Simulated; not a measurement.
**BH$_{5}$O$_{2}$Si···NH$_{3}$: density, localisation and related maps**

The calculation's input:

```
crystal:
  periodic: [false, false, false]
  atoms:
    - { symbol: B, position_ang: [-0.917902, -0.052393, 0.049454] }
    - { symbol: "N", position_ang: [1.433989, 1.505677, 0.497821] }
    - { symbol: O, position_ang: [-1.395781, 0.855481, -0.869981] }
    - { symbol: O, position_ang: [-1.376415, 0.073684, 1.331005] }
    - { symbol: H, position_ang: [1.740795, 0.630656, 0.070708] }
    - { symbol: Si, position_ang: [0.239568, -1.597076, -0.379665] }
    - { symbol: H, position_ang: [0.924453, 1.243802, 1.342069] }
    - { symbol: H, position_ang: [0.734729, 1.899995, -0.130916] }
    - { symbol: H, position_ang: [-1.066164, 0.690978, -1.760727] }
    - { symbol: H, position_ang: [-1.992136, 0.820835, 1.397747] }
    - { symbol: H, position_ang: [1.146247, -1.964187, 0.757249] }
    - { symbol: H, position_ang: [-0.577041, -2.806841, -0.72767] }
    - { symbol: H, position_ang: [1.105758, -1.300511, -1.576995] }
basis:
  gaussian: { orbitals: cc-pVDZ }
hamiltonian:
  xc: pbe0
relax:
  f_tol: 0.03
  max_steps: 50
output:
  orbitals: {}
```

Run with:

```sh
dft run input.yaml --threads 2 --pin off --max-ram 3072MiB --backend cpu --events-out ev --progress --plain --runs-dir out
```

The fields are those of the relaxed geometry.

The calculation used RKS PBE0/cc-pVDZ.

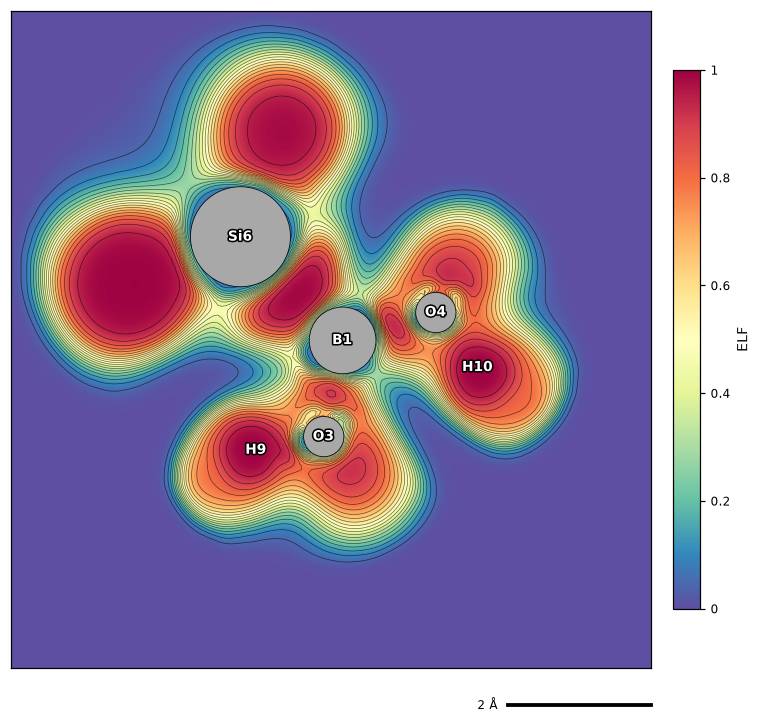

Figure 1. ELF on the plane of atoms B1, O4 and H10. Grey discs cover the atomic cores.

What do the fields say about this system?

The plane passes through B, O, Si and H nuclei.
B–O (1.36 Å): the ELF peaks at about 0.95 between the atoms: a shared but strongly polarised pair.
Si–B (2.04 Å): the ELF peaks at about 1 between the atoms; a covalent bond.
O–H (0.96 Å): the ELF climbs to about 1 towards the hydrogen, as it does in any bond to H: a covalent bond by its length.
The ELF also peaks beside O3 and O4, away from the bonds: lone-pair regions.

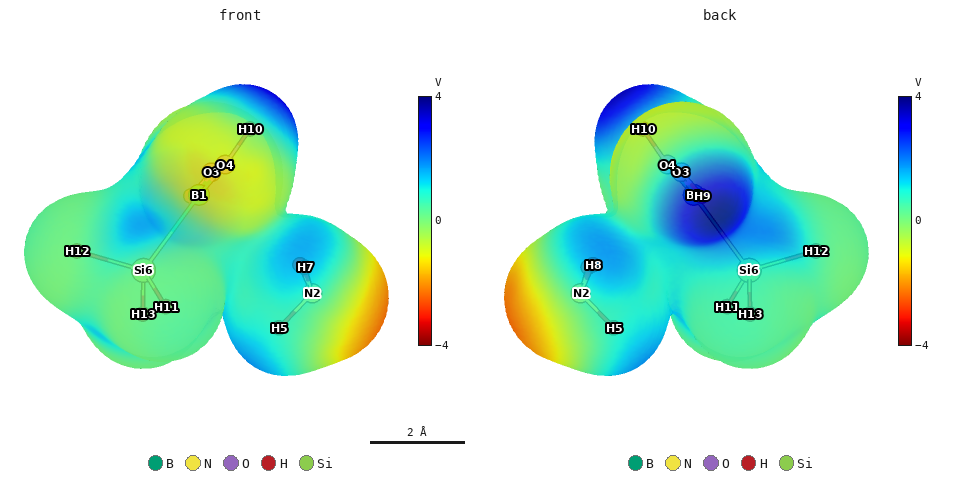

Figure 2. The electrostatic potential painted on the density surface at 0.004 e/bohr³, seen from the front and from behind; red is negative and blue positive.

Which sites attract a positive test charge, and which a negative one?

A positive charge is drawn to the negative regions and a negative charge to the positive ones. The most negative region (about −2.3 V) lies over N2, the most positive (about +3.7 V) over H9. N2 is a likely acceptor of a hydrogen bond.

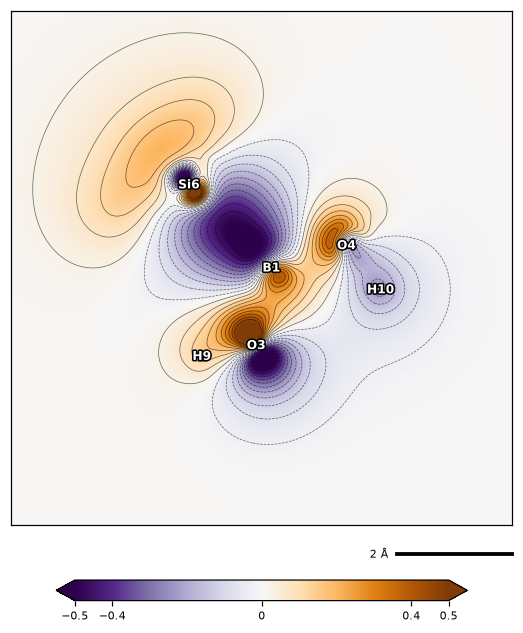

Figure 3. The HOMO−1 on the plane of atoms O4, B1 and Si6 (values in Å⁻³ᐟ²; the overall sign is arbitrary).

Where does this orbital lie, and at what energy?

By Hirshfeld shares it lies mainly on Si6 (about 35 %), B1 (about 25 %) and O3 (about 15 %). Its energy is −8.40 eV.

Time and hardware: the PBE0/cc-pVDZ relaxation behind this (13 atoms in its input) took 32 s of wall time on 2 threads of Arm Neoverse V1, with a peak memory of 0.26 GiB. The host was shared with other jobs. The program was a development build.
